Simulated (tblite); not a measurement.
# IPEA1-xTB (GBe ε = 24.5, born kernel p16) run of CH3Br3Si (SMILES [SiH3]C(Br)(Br)Br)

Aim: the vertical singlet–triplet gap of CH3Br3Si at IPEA1-xTB (GBe ε = 24.5, born kernel p16), from 2 runs. Input form: an ASE script.

The calculation is run with tblite 0.8.0.

6 further runs of the same task are left out: 6 set aside as unsound or not needed.

## Step 1: The system as given

CH3Br3Si: 8 atoms, total charge 0, spin state singlet. As SMILES, `[SiH3]C(Br)(Br)Br`. The coordinates come from a GFN2-xTB relaxation.

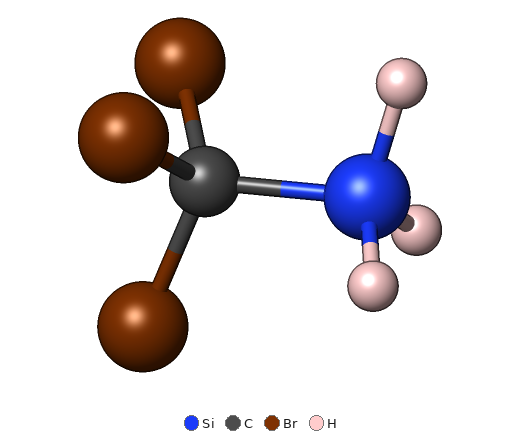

The structure, seen from a chosen angle (silicon blue, carbon dark grey, bromine brown, hydrogen pink).

## Step 2: Energy and gradient at IPEA1-xTB (GBe ε = 24.5, born kernel p16)

File start.xyz:

```xyz
8

Si    -0.576190    -0.315480     0.863030
C      0.451130     0.246700    -0.678030
Br     2.353560     0.266140    -0.238980
Br     0.155080    -0.984290    -2.164840
Br    -0.088550     2.043630    -1.220130
H     -0.253650     0.673660     1.884740
H     -0.081900    -1.656660     1.150160
H     -1.959470    -0.273710     0.404040
```

File xtb_job.py:

```python
# IPEA1-xTB energy and gradient with ASE
import json
import numpy as np
from ase.io import read
from tblite.ase import TBLite
from ase.units import kJ, mol as mol_
from ase.units import Debye

molecule = read("start.xyz")
start = molecule.get_positions()

molecule.calc = TBLite(
    method="IPEA1-xTB",
    multiplicity=1,
    spin_polarization=1.0,
    solvation=("gbe", 24.5, "p16"),
)
print(f"E: {molecule.get_potential_energy() / (kJ / mol_):.6f} kJ/mol")
print(f"Dipole: {np.linalg.norm(molecule.get_dipole_moment()) / Debye:.4f} D")
for a, q in zip(molecule, molecule.get_charges()):
    print(f"{a.symbol}{a.index + 1} {q:+.4f}")
print("Forces (eV/angstrom):")
for a, F in zip(molecule, molecule.get_forces()):
    print(f"{a.symbol:<2} {F[0]:11.6f} {F[1]:11.6f} {F[2]:11.6f}")
json.dump(dict(energy=molecule.get_potential_energy(), forces=molecule.get_forces().tolist(), dipole=molecule.get_dipole_moment().tolist(), charges=molecule.get_charges().tolist(),
               symbols=molecule.get_chemical_symbols(), start=start.tolist(), final=molecule.positions.tolist()), open("results.json", "w"))
```

Command:

```bash
$ python xtb_job.py
```

Output:

```text
------------------------------------------------------------
  cycle        total energy    energy error   density error
------------------------------------------------------------
      1     -17.60291866822  -1.7674803E+01   2.0720145E-01
      2     -17.56099839282   4.1920275E-02   1.8448335E-01
      3     -17.61587604160  -5.4877649E-02   9.9086235E-02
      4     -17.66923646790  -5.3360426E-02   1.3275597E-02
      5     -17.67012158209  -8.8511419E-04   4.1522138E-04
      6     -17.67012176130  -1.7920358E-07   1.8935729E-04
      7     -17.67012188312  -1.2182488E-07   4.9330111E-05
      8     -17.67012188712  -3.9998511E-09   2.4105130E-05
      9     -17.67012189297  -5.8435674E-09   5.9534928E-06
------------------------------------------------------------

 total:                                   0.016 sec
E: -46392.898647 kJ/mol
Dipole: 2.3374 D
Si1 +0.1799
C2 +0.0584
Br3 -0.0444
Br4 -0.0445
Br5 -0.0445
H6 -0.0350
H7 -0.0350
H8 -0.0350
Forces (eV/angstrom):
Si    0.802086    0.442657   -1.199053
C    -0.383198   -0.204246    0.573284
Br   -0.651281   -0.020954   -0.130384
Br    0.089274    0.423117    0.524421
Br    0.166788   -0.624296    0.196885
H    -0.270566   -0.561017   -0.365223
H    -0.351873    0.622909    0.012218
H     0.598771   -0.078171    0.387851
```

It took 0.75 s on 1 thread of Intel Xeon Platinum 8259CL at 2.50GHz (Skylake/Cascade Lake), shared host.

## Step 3: The triplet, same level

File molecule.xyz:

```xyz
8

Si    -0.576190    -0.315480     0.863030
C      0.451130     0.246700    -0.678030
Br     2.353560     0.266140    -0.238980
Br     0.155080    -0.984290    -2.164840
Br    -0.088550     2.043630    -1.220130
H     -0.253650     0.673660     1.884740
H     -0.081900    -1.656660     1.150160
H     -1.959470    -0.273710     0.404040
```

File script.py:

```python
# IPEA1-xTB energy and gradient with ASE
import json
import numpy as np
from ase.io import read
from tblite.ase import TBLite
from ase.units import kJ, mol as mol_
from ase.units import Debye

atoms = read("molecule.xyz")
start = atoms.get_positions()

atoms.calc = TBLite(
    method="IPEA1-xTB",
    multiplicity=3,
    spin_polarization=1.0,
    solvation=("gbe", 24.5, "p16"),
)
print(f"Energy: {atoms.get_potential_energy() / (kJ / mol_):.6f} kJ/mol")
print(f"Dipole: {np.linalg.norm(atoms.get_dipole_moment()) / Debye:.4f} D")
for a, q in zip(atoms, atoms.get_charges()):
    print(f"{a.symbol}{a.index + 1} {q:+.4f}")
print("Forces (eV/angstrom):")
for a, F in zip(atoms, atoms.get_forces()):
    print(f"{a.symbol:<2} {F[0]:11.6f} {F[1]:11.6f} {F[2]:11.6f}")
json.dump(dict(energy=atoms.get_potential_energy(), forces=atoms.get_forces().tolist(), dipole=atoms.get_dipole_moment().tolist(), charges=atoms.get_charges().tolist(),
               symbols=atoms.get_chemical_symbols(), start=start.tolist(), final=atoms.positions.tolist()), open("results.json", "w"))
```

Command:

```bash
$ python script.py
```

Output:

```text
------------------------------------------------------------
  cycle        total energy    energy error   density error
------------------------------------------------------------
      1     -17.45409274766  -1.7525977E+01   2.2157185E-01
      2     -17.37755927610   7.6533472E-02   2.1506145E-01
      3     -17.49918797643  -1.2162870E-01   1.0633490E-01
      4     -17.53274195044  -3.3553974E-02   2.5342534E-02
      5     -17.53575325410  -3.0113037E-03   1.1501373E-02
      6     -17.53700157700  -1.2483229E-03   2.3975170E-03
      7     -17.53699739847   4.1785325E-06   1.7432533E-03
      8     -17.53698684650   1.0551971E-05   1.7479213E-03
      9     -17.53701239794  -2.5551443E-05   4.4236975E-04
     10     -17.53701369576  -1.2978123E-06   9.8825791E-05
     11     -17.53701367290   2.2856444E-08   7.7872423E-05
     12     -17.53701370397  -3.1066360E-08   5.4116540E-06
------------------------------------------------------------

 total:                                   0.021 sec
Energy: -46043.423145 kJ/mol
Dipole: 2.7393 D
Si1 +0.1858
C2 +0.0497
Br3 -0.0474
Br4 -0.0476
Br5 -0.0476
H6 -0.0310
H7 -0.0309
H8 -0.0309
Forces (eV/angstrom):
Si    0.421010    0.234143   -0.624405
C     0.785047    0.433586   -1.167239
Br    0.134092   -0.284512    0.925661
Br   -0.621142   -0.700730    0.263564
Br   -0.707578    0.327027    0.586004
H    -0.280661   -0.588102   -0.390540
H    -0.365699    0.658286    0.006153
H     0.634931   -0.079698    0.400803
```

Wall time 0.75 s (1 thread of Intel Xeon Platinum 8259CL at 2.50GHz (Skylake/Cascade Lake), shared host).

## Step 4: Outcome

Level: IPEA1-xTB (GBe ε = 24.5, born kernel p16).

| quantity | value |
| --- | --- |
| singlet: total energy | -17.67012 Eh |
| singlet: dipole moment | 2.34 D |
| singlet: largest force on an atom | 1.509 eV/Å |
| triplet: total energy | -17.53701 Eh |
| triplet: dipole moment | 2.74 D |
| triplet: largest force on an atom | 1.472 eV/Å |
| vertical energy of the triplet above the singlet | 3.622 eV |

In words: At this shape the triplet lies 3.62 eV (349 kJ/mol) above the singlet. The largest force (singlet) is 1.51 eV/Å: the shape isn't a stationary point for this species at this level.
